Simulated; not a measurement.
The californium ion Cf³⁺ in the configuration [Rn] 5f9 (5f5/2: 6, 5f7/2: 3). Method: Dirac Kohn-Sham, relativistic LDA (MacDonald-Vosko exchange, VWN5 correlation), spin-unpolarised, spherical densities, finite nucleus; computed with the in-house radial solver.

```
Z 98
configuration [Rn] 5f9 7s0 6d0
relativity Dirac
functional lda_x_rel,vwn5
spin unpolarised
j_filling energy
nucleus finite rms 5.8435 fm
c 137.035999084
```

Wanted: the number of electrons inside radius r (solid) and the radial density 4πr²ρ (dashed).

The count levels off at 95 electrons. Half of them lie within 0.320 bohr, 90 % within 1.23 bohr and 99 % within 2.29 bohr. The radial density has minima at 0.0166, 0.0678 and 0.190 bohr, where the count stands at 2.1, 10.8 and 30.3; these part the shells that the density resolves.

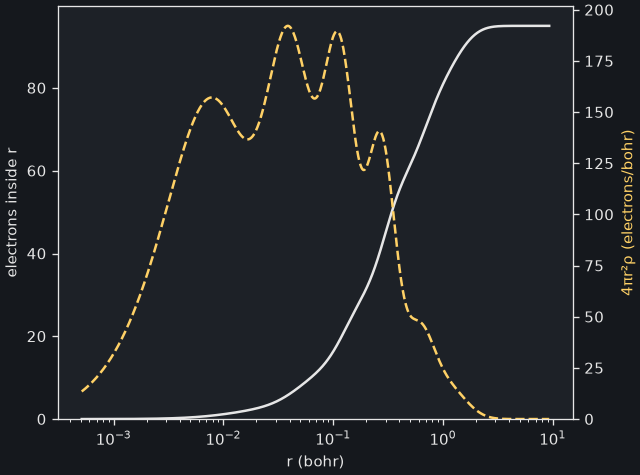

Time and hardware: the run behind this took 0.3 s (wall time) on one thread (processor not recorded).
